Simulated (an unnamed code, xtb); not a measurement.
Redistribution: C2H4ClF + C2H3F → C2H5F + C2H2ClF

Gas-phase species: C2H4ClF `FCCCl`, singlet; C2H3F `C=CF`, singlet; C2H5F `CCF`, singlet; C2H2ClF (fluorochloroethylene) `C=C(F)Cl`, singlet. The partners trade Cl for H; both sit on C, so the bond types are kept.

Shapes, held fixed at every level: PBE0-D4/def2-TZVP. Flexible molecules stand in one conformer, not always the lowest. Programs: unnamed code, xtb 6.7.1, xtb 6.7.1 later snapshot. The zero-point and thermal change to 298 K, harmonic and unscaled (PBE0-D4/def2-TZVP), is -1.7 kJ/mol.

| level | kind | ΔH(298 K) (kJ/mol) | less CCSD(T)/CBS estimate |
| --- | --- | --- | --- |
| GFN0-xTB | semi-empirical | -33.6 | -26.4 |
| HF/def2-TZVPP | Hartree–Fock | +1.1 | +8.3 |
| SPW92/def2-TZVPP | LDA | -21.6 | -14.4 |
| PBE-D4/def2-TZVPP | GGA | -17.0 | -9.8 |
| r2SCAN-D4/def2-TZVPP | meta-GGA | -16.8 | -9.6 |
| PBE0-D4/def2-TZVPP | global hybrid | -13.6 | -6.4 |
| wB97X-V/def2-TZVPP | range-separated hybrid | -10.1 | -2.9 |
| MP2/def2-TZVPP | perturbation theory | -12.0 | -4.8 |
| CCSD(T)/CBS estimate | coupled cluster or CI | -7.2 | 0.0 |

The highest level, CCSD(T)/CBS estimate, gives ΔH(298 K) = -7.2 kJ/mol; the levels span -33.6 to +1.1. They disagree on the sign: 1 of 9 are positive. The column of differences is taken from that level and isn't an error. No measured value is set beside it here. The CBS estimate extrapolates MP2 from def2-TZVPP and def2-QZVPP and adds CCSD(T) − MP2 in the triple-zeta set, cores frozen.

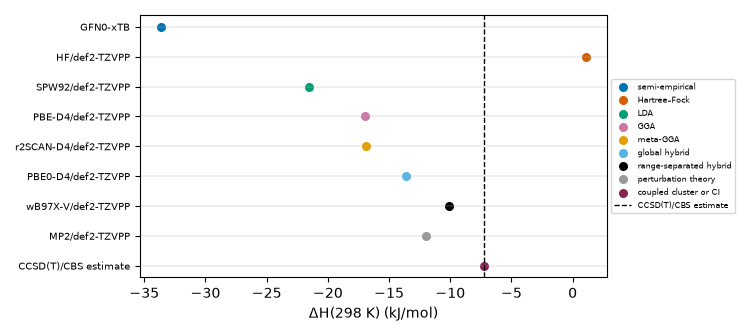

The values of the table, level by level.

Timing: 47 timed runs behind this, on 1 to 4 threads of various AMD EPYC, Arm Neoverse and Intel Xeon processors (where recorded). Of these: PBE0-D4/def2-TZVP vibrational analysis in the unnamed code (4 runs, 6 to 8 atoms), 27 to 73 s each on 2 to 4 threads. Some hosts were shared, and the unnamed code was a development build.
